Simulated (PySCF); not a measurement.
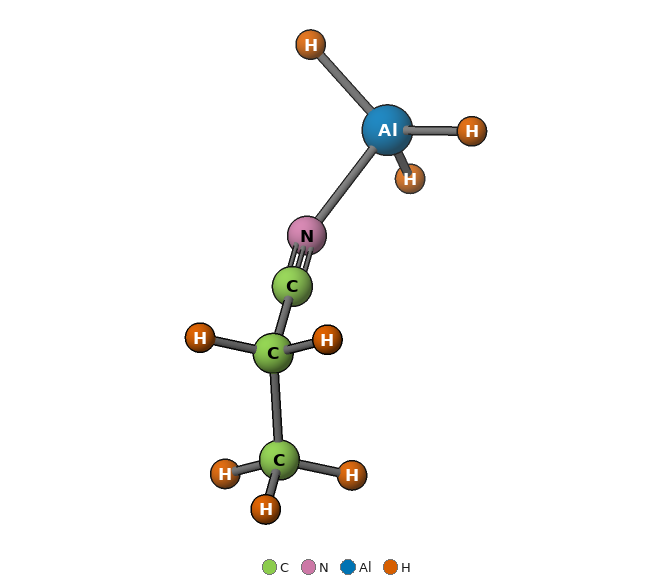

Computed geometry: GFN2-xTB optimisation. No frequency run is at hand to confirm it as a minimum. Level of theory: ωB97X-D/def2-SVPD, gas phase (PySCF 2.14.0). Excitations: vertical, linear response.

Estimate the LUMO energy (Kohn–Sham orbital).

0.86 eV.

What is the HOMO energy (Kohn–Sham orbital)?

−9.02 eV.

Give the brightest of the 8 lowest singlets at this level.

6.33 eV.

Estimate the lowest vertical singlet excitation.

5.82 eV.

The geometry is semi-empirical. Around Al such bond lengths and angles can be off by a tenth of an ångström or more and by several degrees, and values that hang on the shape move with them.

Cost: the TDDFT wB97X-D/def2-SVPD run behind this (13 atoms in its input) needed 17 s of wall time on one thread (processor not recorded).
